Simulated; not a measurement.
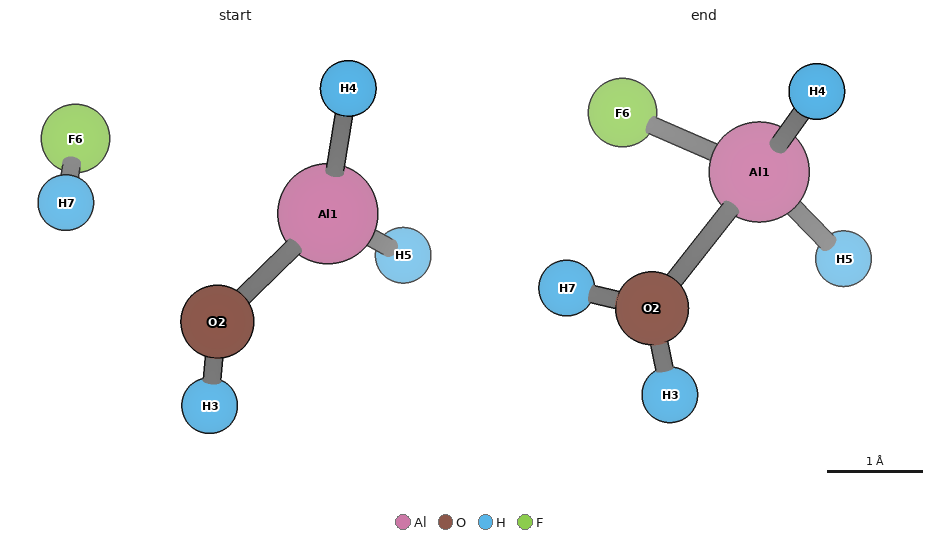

The structure of AlH₄OF before (left) and after (right) a relaxation, at one scale.

A ball-and-stick model, seen face on.

The run was meant to prepare an end point of a later path (reaction) calculation, from a guessed geometry; whether the relaxed structure still is that end point isn't judged here.

These are results of an electronic-structure code, RKS PBE0-D4/def2-SVPD, not measurements. (no spin polarisation; force threshold 0.03 eV/Å; at most 50 steps)

Question: Describe what moved and what it gained.

Answer: Over 14 accepted moves (16 points after the start) the energy falls by 113.0 kJ/mol. The largest force component goes from 0.53 to 0.011 eV/Å. The line search rejected the trial steps at points 7, 14 of the run, counted from 0. The largest move after the best rigid fit is that of H7, 1.06 Å. Largest moves by element: H 1.06 Å, F 0.88 Å, Al 0.66 Å, O 0.40 Å. Among the contacts that change: F6–H7 0.927 → 2.316 Å, O2–H7 2.202 → 0.969 Å, Al1–F6 2.884 → 1.714 Å, Al1–O2 1.765 → 2.023 Å. New bonds form, among them: Al1–F6 (2.88 → 1.71 Å), O2–H7 (2.20 → 0.97 Å). Bonds break, among them: F6–H7 (0.93 → 2.32 Å). Among the angles between lasting bonds that change: O2–Al1–H5 118.1° → 99.4°, O2–Al1–H4 115.0° → 105.5°, Al1–O2–H3 120.3° → 116.6°.

Limits of the set-up: the start holds two separate molecules, 2.2 Å apart at their closest, whose relative position is a soft coordinate.

The PBE0-D4/def2-SVPD relaxation behind this (7 atoms in its input) took 33 s (wall time) on 2 threads of Arm Neoverse V1, with a peak memory of 0.17 GiB. Launch command: `dft run input.yaml --threads 2 --pin off --max-ram 3072MiB --backend cpu --events-out ev --progress --plain --runs-dir out`. The host was shared, so the time is rough. The program was a development build.
